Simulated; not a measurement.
Input

```
crystal:
  periodic: [false, false, false]
  atoms:
    - {symbol: F, position_ang: [-1.261191, -0.951579, -0.696926]}
    - {symbol: C, position_ang: [-0.350257, 0.056173, -0.619529]}
    - {symbol: F, position_ang: [0.533978, -0.127746, -1.637230]}
    - {symbol: H, position_ang: [-0.881260, 0.994673, -0.811018]}
    - {symbol: C, position_ang: [0.358815, 0.015229, 0.698450]}
    - {symbol: H, position_ang: [1.098790, 0.815004, 0.745758]}
    - {symbol: H, position_ang: [-0.358812, 0.145545, 1.509286]}
    - {symbol: H, position_ang: [0.859939, -0.947299, 0.811208]}
basis:
  gaussian: {orbitals: def2-TZVPP}
hamiltonian: {xc: pbe0, dispersion: d4}
output: {orbitals: {seedname: orbitals}}
```

Run with:

```sh
dft run in.yaml --threads 2 --pin off --events-out ev --progress --plain --max-ram 4352MiB
```

The reactant side of a reaction path; geometry: PBE0-D4/def2-TZVP.

Level of theory: RKS PBE0-D4/def2-TZVPP.

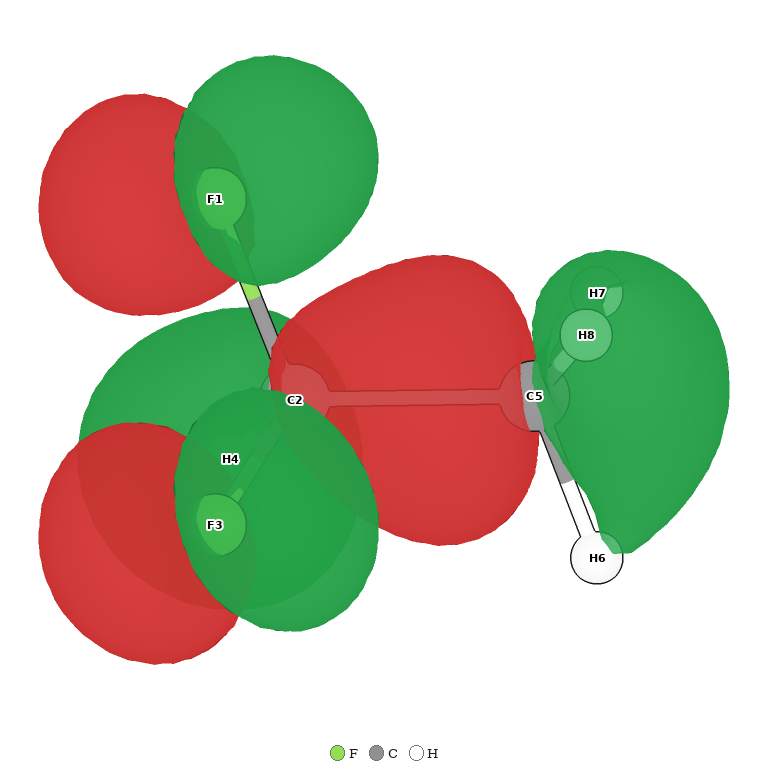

C₂H₄F₂. The HOMO at ±0.1 Å⁻³ᐟ² (green and red are the two phases), seen at an oblique angle.

Where does this orbital lie, and at what energy?

Answer. Its weight (Hirshfeld) is mainly on F1 (about 20 %), F3 (about 20 %), C2 (about 20 %), C5 (about 15 %) and H4 (about 15 %). Its energy is −9.65 eV.

Timing: the PBE0-D4/def2-TZVPP run behind this (8 atoms in its input) needed 3.5 s of wall time on 2 threads of Arm Neoverse N1. The host was shared, and the program was a development build.
